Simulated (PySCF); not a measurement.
Run report: C$_{3}$HF$_{4}$, polarizability calculation

The run: polarizability calculation of C$_{3}$HF$_{4}$, multiplicity 2, SMILES F[C]=C(F)C(F)F. Method and program: HF/6-31G*, UHF (PySCF 2.14.0).

The geometry comes from this level: PBE0-D4/def2-TZVP.

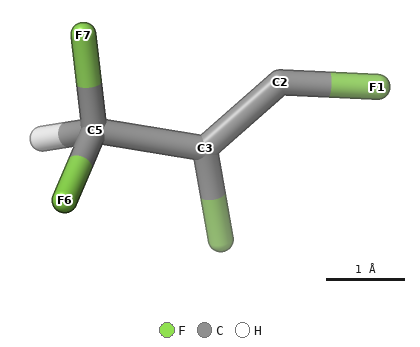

*The input geometry (stick view, seen at a tilt; atoms are numbered from 1 in the order of the input).*

Bond lengths as drawn: C–C 1.31 to 1.49 Å, C–F 1.29 to 1.36 Å and C–H 1.10 Å.

Input file (run.py)
```python
# F[C]=C(F)C(F)F
import numpy
from pyscf import gto
from pyscf.prop.polarizability import uhf

system = gto.M(
    atom='mol.xyz',
    basis='6-31g*',
    spin=1,
    verbose=3,
    max_memory=1860,
)

hf = system.UHF()
hf.conv_tol = 1e-08
hf.kernel()

etot = hf.e_tot
print(f'total energy: {etot:.8f} hartree')
pol = uhf.Polarizability(hf)
alpha = pol.polarizability()
print('isotropic polarizability %.4f bohr^3' % (numpy.trace(alpha) / 3))
alpha_w = pol.polarizability_with_freq(freq=0.0774)
beta = pol.hyper_polarizability()
```

File mol.xyz
```
8
C3HF4
F      2.201500    -1.378500     0.916200
C      1.400300    -0.444800     0.528700
C      0.167200    -0.501600     0.077100
F     -0.496400    -1.658700    -0.054400
C     -0.623300     0.690300    -0.348600
F     -1.688700     0.856000     0.472900
F      0.139200     1.798400    -0.278500
H     -1.007500     0.581700    -1.369200
```

Launched with:
```bash
OMP_NUM_THREADS=1 python run.py
```

The program's output
```
WARN: HOMO -0.163321449456822 >= LUMO -0.163321449456822

converged SCF energy = -511.81352940231  <S^2> = 0.95291132  2S+1 = 2.1935463
total energy: -511.81352940 hartree
isotropic polarizability 28.2806 bohr^3
```

Summary

| quantity | value |
| --- | --- |
| outcome | converged |
| total energy | −511.813529 hartree |
| basis functions | 100 |
| ⟨S²⟩ | 0.953 |
| dipole moment | 1.38 D |
| hardware | 1 thread of AMD EPYC (Zen 3), 176 GiB of memory available, shared host |
| wall time | 35 s |
| peak memory | 0.21 GiB |

Notes

The record of the run, not the program, notes: spin contamination. ⟨S²⟩ is 0.95 against 0.75 for a pure state: the solution is spin-contaminated.
